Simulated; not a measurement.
# Layer-resolved density of states of Te/Os(0001)

The density of states of Te/Os(0001), projected onto the atoms of each layer (r²SCAN, 7 × 7 k-points in the plane). Symbols along the top name the layers, the dashed line is the Fermi level. The brightest or darkest 1 % of values share one colour.

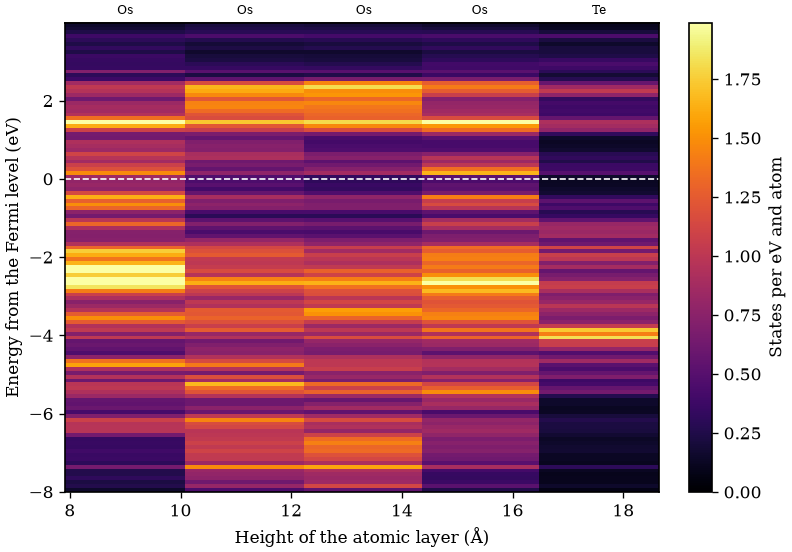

Within 1 eV of the Fermi level the Os layer at 9.0 Å has the most states, 1.04 per eV and atom, and the Te layer at 17.6 Å (one atom a cell, where full layers have four) the fewest, 0.28. There is one Te atom to 26.0 Å² of surface. Te sits on the upper face alone, in hcp hollows; whether it would rather sit elsewhere isn't told here. The lower face is bare. Spin–orbit coupling is left out.

Unless a measurement is named, the values are calculated.

Cost of the run (relaxation of atoms and DOS, r2SCAN, TeOs16, 17 atoms, k-mesh 7×7×1, cutoff 500 eV): 7.2 min of wall time on 4 threads of Arm Neoverse V1, shared host.
